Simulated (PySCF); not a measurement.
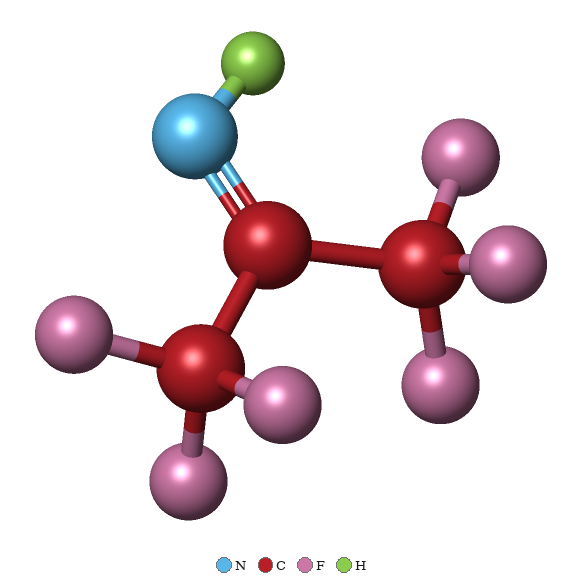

Source: calculation with PySCF.

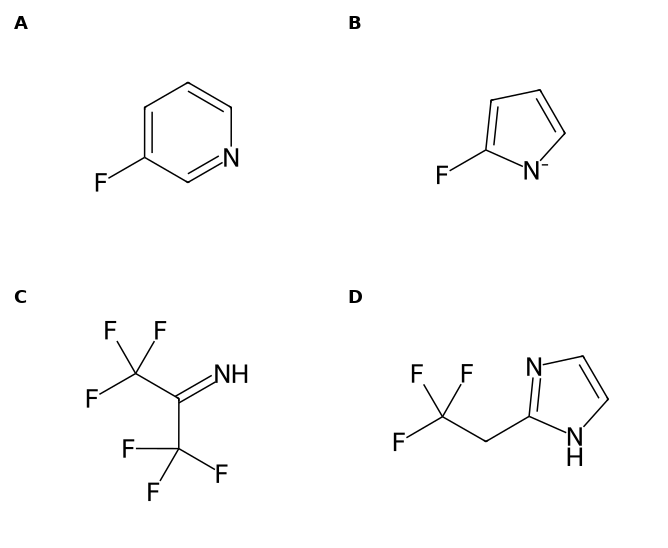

Question: The first picture shows one of the molecules drawn in the second. Which?

Answer: C, `N=C(C(F)(F)F)C(F)(F)F`.

Time and hardware: 4 timed runs behind this (inputs of 9 to 15 atoms) took 12 to 74 s of wall time each, on one thread (processor not recorded).
